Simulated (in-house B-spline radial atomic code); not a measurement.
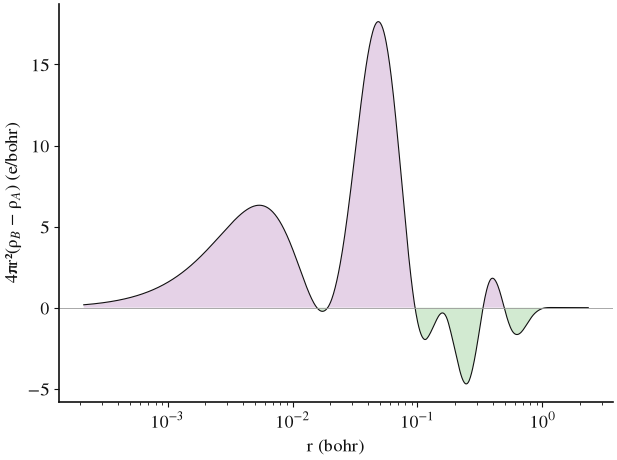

Pu²⁸⁺ (Z = 94, 66 electrons) was computed in two configurations: [Ar] 3d10 4s1 4p6 4d10 4f14 5s2 5p5 (5p1/2: 1, 5p3/2: 4); [He] 2s1 2p6 3s2 3p6 3d10 4s2 4p6 4d9 4f14 5s2 5p6 (4d3/2: 4, 4d5/2: 5). Theory: Dirac-Hartree-Fock, average of configuration, Fermi nucleus, basis-set limit (computed with an in-house B-spline radial code).

The plot shows the radial density of run B less that of run A; on the logarithmic r axis, areas aren't charges.

Q: Which run is A and which is B? Where does the charge move?

Answer: A is [He] 2s1 2p6 3s2 3p6 3d10 4s2 4p6 4d9 4f14 5s2 5p6 (4d3/2: 4, 4d5/2: 5); B is [Ar] 3d10 4s1 4p6 4d10 4f14 5s2 5p5 (5p1/2: 1, 5p3/2: 4). B holds 0.98 electrons more than A where the difference is positive (most at r = 0.049 bohr) and 0.98 electrons fewer where it is negative (most at r = 0.25 bohr), with no net change. The energy of B less that of A is −22.30 keV.

Of two timed runs behind this, the shorter needed 0.82 s of wall time and the longer 1.1 s, on one thread (processor not recorded).
